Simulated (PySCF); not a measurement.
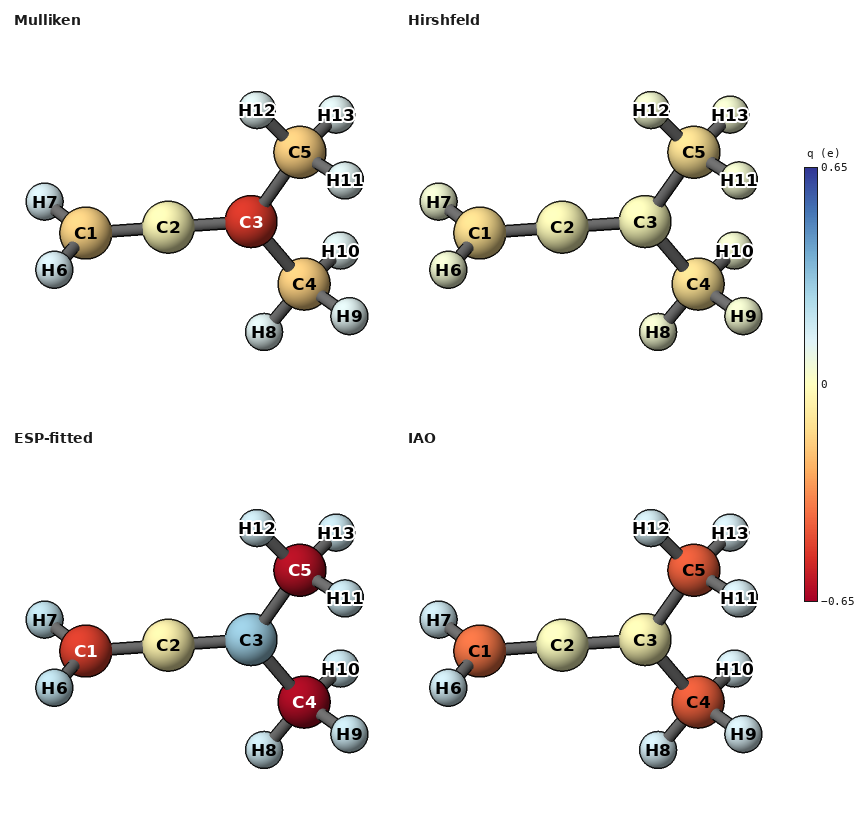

Atomic charges of one calculation by 4 schemes, on one colour scale. Computed geometry: GFN2-xTB optimisation. No frequency run is at hand to confirm it as a minimum. Computed with PBE0/pcSseg-1 (PySCF 2.14.0).

Which scheme gives the most polar picture (largest mean size of the charges)?

The ESP-fitted charges are the largest in size here, and the Hirshfeld charges the smallest.

On which atom do the schemes disagree most?

On C3 (from −0.49 to 0.29 e).

List the charges (e), one line for each set of equivalent atoms.

```tsv
atom	Mulliken	Hirshfeld	ESP-fitted	IAO
C1	−0.16	−0.13	−0.48	−0.37
C2	−0.02	−0.01	−0.04	0.00
C3	−0.49	0.00	0.29	−0.02
C4, C5	−0.16	−0.11	−0.61	−0.42
H6, H7	0.14	0.05	0.20	0.16
H8, H12	0.12	0.04	0.17	0.15
H9, H10, H11…	0.12	0.04	0.18	0.15
```

Timing: the PBE0/pcSseg-1 NMR shielding run behind this (13 atoms in its input) took 9.5 s (wall time) on one thread (processor not recorded).
